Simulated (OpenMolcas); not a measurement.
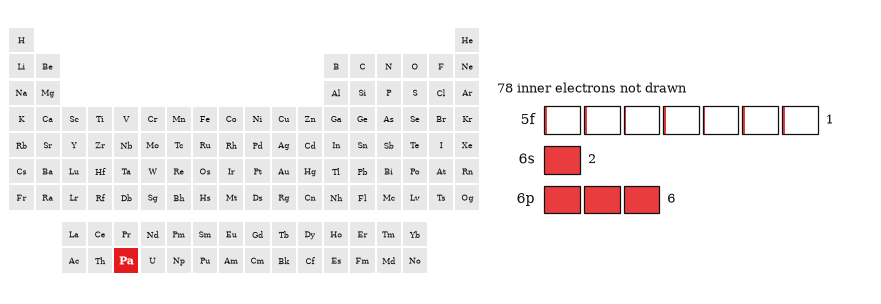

Figure 1. Left, the place of protactinium in the periodic table; right, the outer shells of the leading configuration of the lowest level: a box for each of the 2l + 1 orbitals, shaded by the share of the shell that is filled, with the electron count at the right.

## Pa⁴⁺ complex: multiconfigurational calculation

Pa⁴⁺ with 7 ligands (F; pentagonal bipyramid, 2.28 Å), neutralised by 7 outer point charges of +0.43 e, whose field is part of the energies. Computed at this level: state-averaged CASSCF, active space 1 electron in the shell 5f, basis ANO-RCC-VDZP on the metal and ANO-RCC-VDZP on the ligands, DKH2 scalar Hamiltonian, spin-orbit coupling by RASSI with atomic mean-field integrals (OpenMolcas).

## Results in brief

- outcome: converged
- energy of the lowest spin-free term: −27875.93468 hartree
- energy of the lowest spin-orbit level: −27875.94773 hartree
- largest spread among components of a term: 0.0 cm⁻¹
- hardware: 1 thread of Arm Neoverse N1, 24 GiB of memory available, shared host
- wall time: 2.1 min
- peak memory: 1.3 GiB

## Remarks

Limits: covalent bonds, ligand orbitals missing from the active space; distances are set from ionic radii, not optimised.

## Input
```
&GATEWAY
Coord
8

Pa 0.0 0.0 0.0
F 2.280000 0.000000 0.000000
F 0.704559 2.168409 0.000000
F -1.844559 1.340150 0.000000
F -1.844559 -1.340150 0.000000
F 0.704559 -2.168409 0.000000
F 0.000000 0.000000 2.211600
F 0.000000 0.000000 -2.211600
Basis=Pa.ANO-RCC-VDZP,F.ANO-RCC-VDZP
Group=NoSym
NoMove
AngMom=0.0 0.0 0.0
AMFI
RICD
XField
7 Angstrom 0
5.480000 0.000000 0.000000 0.428571
1.693414 5.211790 0.000000 0.428571
-4.433414 3.221062 0.000000 0.428571
-4.433414 -3.221062 0.000000 0.428571
1.693414 -5.211790 0.000000 0.428571
0.000000 0.000000 5.411600 0.428571
0.000000 0.000000 -5.411600 0.428571
&SEWARD
&RASSCF
FileOrb=start.orb
Symmetry=1
Spin=2
nActEl=1 0 0
Inactive=78
Ras2=7
CIRoot=7 7 1
SDav=7
CIMx=300
Iter=150 100
PrWF=0.3
OrbListing=Nothing
MaxOrb=0
LevShft=1.0
>>> COPY $Project.JobIph JOB001
&RASSI
NrOfJobIphs=1 7
1 2 3 4 5 6 7
IphNames
JOB001
EJob
SpinOrbit
DIPRint=1.0
SOCoupling=1000.0
Subsets=2
Property=9
'ANGMOM' 1 'ANGMOM' 2 'ANGMOM' 3 'MLTPL  1' 1 'MLTPL  1' 2 'MLTPL  1' 3
'AMFI' 1 'AMFI' 2 'AMFI' 3
SOProperty=3
'ANGMOM' 1 'ANGMOM' 2 'ANGMOM' 3
```

The file start.orb holds starting orbitals from an earlier step. A driver script formed the levels outside the program, from RASSI's spin-orbit matrix and the active-space energies, averaged over the components of each term or state.

Launched with:
```bash
OMP_NUM_THREADS=1 MOLCAS_MEM=2457 MOLCAS_PROJECT=a pymolcas a.inp > a.log  # once for each step of the input, in one work folder
```

## Log (extracts)
```
--- SEWARD ---
Basis set label: PA.ANO-RCC...8S7P5D3F1G.

      Electronic valence basis set:
      ------------------
      Associated Effective Charge  91.000000 au
      Associated Actual Charge     91.000000 au
      Nuclear Model: Point charge

      Shell  nPrim  nBasis  Cartesian Spherical Contaminant
         s      27       8        X
         p      24       7        X
         d      18       5                 X
         f      14       3                 X
         g       6       1                 X
                  Relativistic Douglas-Kroll-Hess integrals:
                    - DKH order of Hamiltonian: 2
                    - DKH order of Properties : 0
                  Atomic mean-field integrals
--- RASSCF ---
Wave function specifications:
      -----------------------------

      Number of closed shell electrons         156
      Number of electrons in active shells       1
      Max number of holes in RAS1 space          0
      Max nr of electrons in RAS3 space          0
      Number of inactive orbitals               78
      Number of active orbitals                  7
      Number of secondary orbitals              97
      Spin quantum number                      0.5
      State symmetry                             1
Orbital specifications:
      -----------------------

      Symmetry species                           1
                                                 a
      Frozen orbitals                            0
      Inactive orbitals                         78
      Active orbitals                            7
      RAS1 orbitals                              0
      RAS2 orbitals                              7
      RAS3 orbitals                              0
      Secondary orbitals                        97
      Deleted orbitals                           0
      Number of basis functions                182
      Number of CSFs                             7
      Number of root(s) required                 7
      Iter CI   SX   CI       RASSCF       Energy    max ROT     max BLB   max BLB  Level Ln srch  Step   QN
          iter iter root      energy       change     param      element    value   shift minimum  type update
 Nr of preliminary CI iterations:   1
      Total energies have been shifted. Add               -27000.00 au
        1   1    9    0  -874.79674492    0.00E+00  -6.64E-02   66 157 1 -3.03E-01*  0.88   0.00    SX    NO
        2   1    9    0  -875.77292626   -9.76E-01* -2.78E-02   73  97 1  1.10E-01*  0.97   0.00    SX    NO
        3   1    9    0  -875.88725505   -1.14E-01*  1.31E-02   73  97 1  4.96E-02*  1.01   0.00    SX    NO
        4   1    9    0  -875.91130400   -2.40E-02* -1.11E-02   73  97 1  2.63E-02*  1.02   0.00    SX    NO
        5   1    8    0  -875.91891686   -7.61E-03* -1.35E-02   78  82 1  1.55E-02*  1.03   2.35    LS   YES
        6   1    8    0  -875.92268686   -3.77E-03*  8.39E-03   42 109 1 -7.65E-03*  1.03   1.10    QN   YES
        7   1    8    0  -875.92314824   -4.61E-04*  6.99E-03   43  82 1  4.17E-03*  1.03   1.86    LS   YES
        8   1    8    0  -875.92327263   -1.24E-04* -4.07E-03   43 119 1 -2.68E-03*  1.03   1.03    QN   YES
        9   1    7    0  -875.92334395   -7.13E-05* -2.45E-03   41 117 1 -1.43E-03*  1.03   1.61    LS   YES
       10   1    7    0  -875.92335584   -1.19E-05* -2.93E-03   75 174 1  1.37E-03*  1.03   1.01    QN   YES
       11   1    7    0  -875.92336992   -1.41E-05* -3.05E-03   75 174 1  6.09E-04*  1.03   2.05    LS   YES
       12   1    6    0  -875.92337493   -5.01E-06* -1.08E-03   34 119 1  5.40E-04*  1.03   1.01    QN   YES
       13   1    6    0  -875.92337637   -1.44E-06* -8.33E-04   43 119 1  2.26E-04*  1.03   1.77    LS   YES
       14   1    6    0  -875.92337670   -3.35E-07* -5.31E-04   27  82 1 -3.36E-04*  1.03   1.02    QN   YES
       15   1    6    0  -875.92337699   -2.85E-07* -3.23E-04   34 119 1 -9.04E-05   1.03   1.61    LS   YES
       16   1    6    0  -875.92337705   -6.53E-08* -2.62E-04   43 119 1 -8.85E-05   1.03   1.00    QN   YES
       17   1    5    0  -875.92337711   -6.18E-08* -2.61E-04   27  82 1  4.18E-05   1.03   2.00    LS   YES
       18   1    5    0  -875.92337714   -2.54E-08*  8.96E-05   37  97 1 -4.71E-05   1.03   0.99    QN   YES
       19   1    5    0  -875.92337715   -1.02E-08* -7.18E-05   43 110 1 -1.43E-05   1.03   1.66    QN   YES
       20   1    4    0  -875.92337715   -2.98E-09  -1.44E-05   73  97 1 -4.89E-06   1.03   1.12    QN   YES
      Convergence after 20 iterations
       21   1    4    0  -875.92337715    1.06E-10  -1.44E-05   37  97 1  3.14E-06   1.03   1.12    QN   YES
      Natural orbitals and occupation numbers for root  1
      sym 1:  -0.000000  -0.000000   0.000000   0.000000   0.000000   1.000000  -0.000000
      Natural orbitals and occupation numbers for root  2
      sym 1:   0.000000   1.000000   0.000000   0.000000   0.000000   0.000000   0.000000
      Natural orbitals and occupation numbers for root  3
      sym 1:  -0.000000   0.000000   1.000000  -0.000000  -0.000000  -0.000000   0.000000
::    RASSCF root number  1 Total energy: -27875.93468093
::    RASSCF root number  2 Total energy: -27875.93468093
::    RASSCF root number  3 Total energy: -27875.92318288
::    RASSCF root number  4 Total energy: -27875.92318288
::    RASSCF root number  5 Total energy: -27875.91837655
::    RASSCF root number  6 Total energy: -27875.91837655
::    RASSCF root number  7 Total energy: -27875.91115935
--- RASSI ---
SPIN-FREE ENERGIES:
  (Shifted by EMIN (a.u.) =     -27875.9346809344)

 SF State       Relative EMIN(au)   Rel lowest level(eV)    D:o, cm**(-1)

     1             0.0000000000        0.0000000000              0.0000
     2             0.0000000005        0.0000000136              0.0001
     3             0.0114980501        0.3128778826           2523.5303
     4             0.0114980577        0.3128780904           2523.5320
     5             0.0163043886        0.4436650159           3578.3997
     6             0.0163043886        0.4436650159           3578.3997
     7             0.0235215811        0.6400548289           5162.3903
     Dipole printing threshold changed to   1.00000000E+00

++ Dipole transition strengths (spin-free states):
   -----------------------------------------------
     for osc. strength at least  1.00000000E+00

  ( Max oscillator strength is only    4.0400022242175237E-005 )
--
Eigenvalues of complex Hamiltonian:
   -----------------------------------
  (Shifted by EMIN (a.u.) =     -27875.9346809344)

 SO State       Relative EMIN(au)   Rel lowest level(eV)    D:o, cm**(-1)

     1            -0.0130450326        0.0000000000              0.0000
     2            -0.0130450326        0.0000000000              0.0000
     3            -0.0034861030        0.2601117264           2097.9426
     4            -0.0034861030        0.2601117264           2097.9426
     5            -0.0000582075        0.3533895149           2850.2787
     6            -0.0000582075        0.3533895149           2850.2787
     7             0.0159119100        0.7879585497           6355.3143
     8             0.0159119100        0.7879585497           6355.3143
     9             0.0211154578        0.9295543009           7497.3611
    10             0.0211154578        0.9295543009           7497.3611
    11             0.0279306212        1.1150043439           8993.1165
    12             0.0279306212        1.1150043439           8993.1165
    13             0.0307578208        1.1919363649           9613.6151
    14             0.0307578208        1.1919363649           9613.6151
Weights of the five most important spin-orbit-free states for each spin-orbit state.

 SO State  Total energy (au)           Spin-free states, spin, and weights
 -------------------------------------------------------------------------------------------------------
    1        -0.013045       1 0.5  0.4225    2 0.5  0.4225    3 0.5  0.0775    4 0.5  0.0775    5 0.5  0.0000
    2        -0.013045       1 0.5  0.4225    2 0.5  0.4225    3 0.5  0.0775    4 0.5  0.0775    5 0.5  0.0000
    3        -0.003486       5 0.5  0.2896    6 0.5  0.2896    2 0.5  0.2104    1 0.5  0.2104    3 0.5  0.0000
    4        -0.003486       5 0.5  0.2896    6 0.5  0.2896    2 0.5  0.2104    1 0.5  0.2104    3 0.5  0.0000
    5        -0.000058       3 0.5  0.3826    4 0.5  0.3826    7 0.5  0.2348    6 0.5  0.0000    5 0.5  0.0000
    6        -0.000058       3 0.5  0.3826    4 0.5  0.3826    7 0.5  0.2348    6 0.5  0.0000    5 0.5  0.0000
    7         0.015912       1 0.5  0.2896    2 0.5  0.2896    6 0.5  0.2104    5 0.5  0.2104    3 0.5  0.0000
    8         0.015912       1 0.5  0.2896    2 0.5  0.2896    6 0.5  0.2104    5 0.5  0.2104    3 0.5  0.0000
    9         0.021115       3 0.5  0.4225    4 0.5  0.4225    2 0.5  0.0775    1 0.5  0.0775    7 0.5  0.0000
   10         0.021115       3 0.5  0.4225    4 0.5  0.4225    2 0.5  0.0775    1 0.5  0.0775    7 0.5  0.0000
   11         0.027931       5 0.5  0.5000    6 0.5  0.5000    3 0.5  0.0000    4 0.5  0.0000    1 0.5  0.0000
   12         0.027931       5 0.5  0.5000    6 0.5  0.5000    3 0.5  0.0000    4 0.5  0.0000    1 0.5  0.0000
```

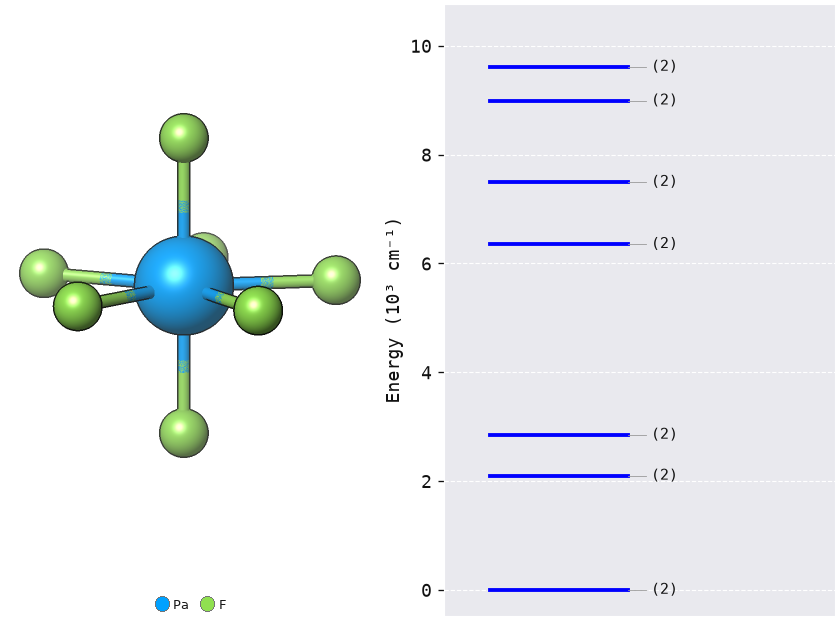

Figure 2. Pa⁴⁺ (5f) with 7 ligands, F⁻, at 2.28 Å (arrangement: pentagonal bipyramid, D5h), axial distortion 0.97, neutralised by outer point charges of +0.43 e, and its levels. Labels give the representation in O, Td, D4 or D3 as the site allows (double group for half-integer spin) where it could be assigned and, in brackets, the degeneracy; spin-free states, where drawn, share the zero of the spin-orbit levels. The ground level is a Kramers doublet, 100 % from states of spin multiplicity 2, effective J = 2.59, with |mJ| = 3/2 the largest share (100 %). Its principal g values are 0.00, 0.00 and 2.26, easy-axis. The next level lies at 2,100 cm⁻¹. The lowest J multiplet spreads over 2,850 cm⁻¹. The active orbitals hold 95 to 99 % metal character (Löwdin), and the Mulliken charge of the metal is +2.67.
